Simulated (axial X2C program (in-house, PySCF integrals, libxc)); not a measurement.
**Run report: SgS⁺, relativistic diatomic calculation**

- system: SgS⁺, single determinant with Ω = 3/2 (not the lowest found).
- method: PBE0, two-component X2C with atomic mean-field Coulomb and Gaunt terms, Sg dyall-cv3z, S dyall-av3z (cores contracted) (axial X2C program (in-house, PySCF integrals, libxc))

## Input file
```
{"zs": [106, 16], "q": 1, "bas": ["dyall-cv3z", "dyall-av3z"], "levels": ["PBE0", "HF", "TPSS"], "cc": true, "r0": 2.22, "thr": -1.0, "nmax": 90, "npts": 10, "nst": 2, "ntry": 6}
```

The line is the task of a batch: nuclear charges, charge, bases, the levels to run, a first guess of the distance and further settings. This report covers PBE0 with spin-orbit coupling. The log is that of the reference distance 2.093 Å, started from orbitals converged before.

Launched within a batch (the task file carries these settings):
```bash
python <driver script> task.json out
```

## The program's output
```
two-component X2C + atomic mean field  PBE0
basis functions 284  fitting functions 1258  grid points 5078
iter        total energy     max residual
   1     -41065.718796177     9.99e-06
   2     -41065.718796186     1.04e-05
   3     -41065.718796189     7.48e-06
   4     -41065.718796192     8.72e-06
   5     -41065.718796194     1.70e-06
   6     -41065.718796195     6.04e-07
converged
one-electron -56178.42824989  Coulomb 15403.54118568  exact exchange -163.85284893  xc functional -504.75044913  nuclear repulsion 428.80293823  atomic mean-field constant -51.03137216
```

## The points of the curve

| R (Å) | E (hartree) | dipole (D; origin at the first atom, positive when the second is positive) | highest filled (eV) | lowest empty (eV) |
| --- | --- | --- | --- | --- |
| 1.967 | −41065.703945 | −0.27 | −11.97 | −9.49 |
| 2.030 | −41065.715072 | −0.37 | −12.02 | −9.52 |
| 2.093 | −41065.718796 | −0.44 | −12.08 | −9.55 |
| 2.166 | −41065.716208 | −0.49 | −12.13 | −9.61 |
| 2.240 | −41065.708378 | −0.49 | −12.17 | −9.72 |

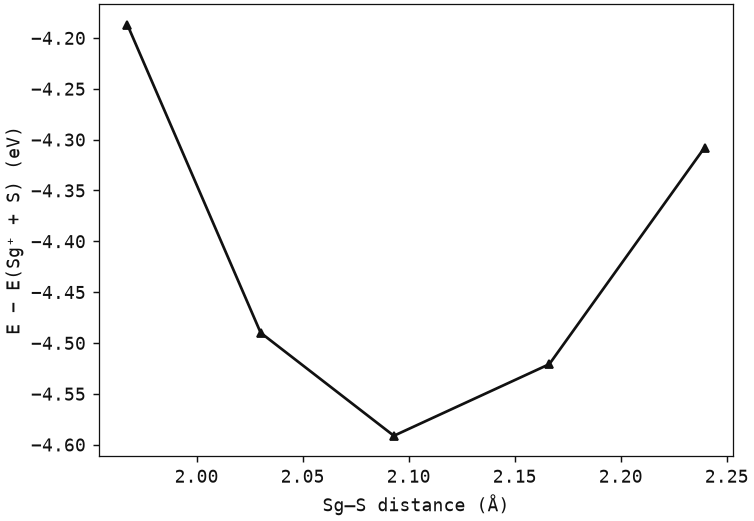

*Energy at 5 bond lengths, for one set of occupations held fixed; the line joins the points.*

A polynomial of degree 3 through 5 points gives rₑ = 2.101 Å, ωₑ = 590.4 cm⁻¹ and Bₑ = 0.1337 cm⁻¹. The minimum lies 4.59 eV below Sg⁺ + S, each computed as one determinant at the same level.

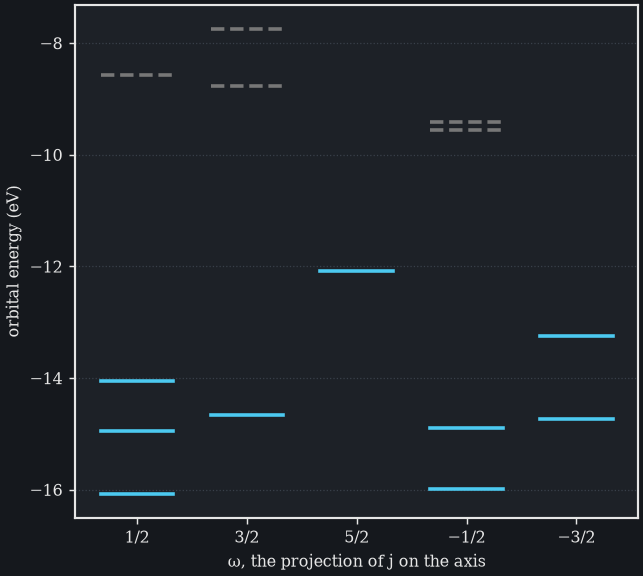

*Orbital energies near the frontier at 2.09 Å, filled (solid) and empty (dashed).*

The highest filled spinor (5/2; 97 % Sg d) lies at −12.08 eV, the lowest empty one (−1/2; 45 % Sg s, 27 % Sg d) at −9.55 eV.

## Key numbers

- outcome: converged
- bond length rₑ: 2.101 Å
- ωₑ: 590.4 cm⁻¹
- energy at the minimum: −41065.71883 hartree
- depth below the fragments: 4.59 eV
- hardware: 1 thread of Arm Neoverse V1, 24 GiB of memory available, shared host
- wall time: 12 s

## Notes

Caveats: 5 of the 10 points asked for were kept.
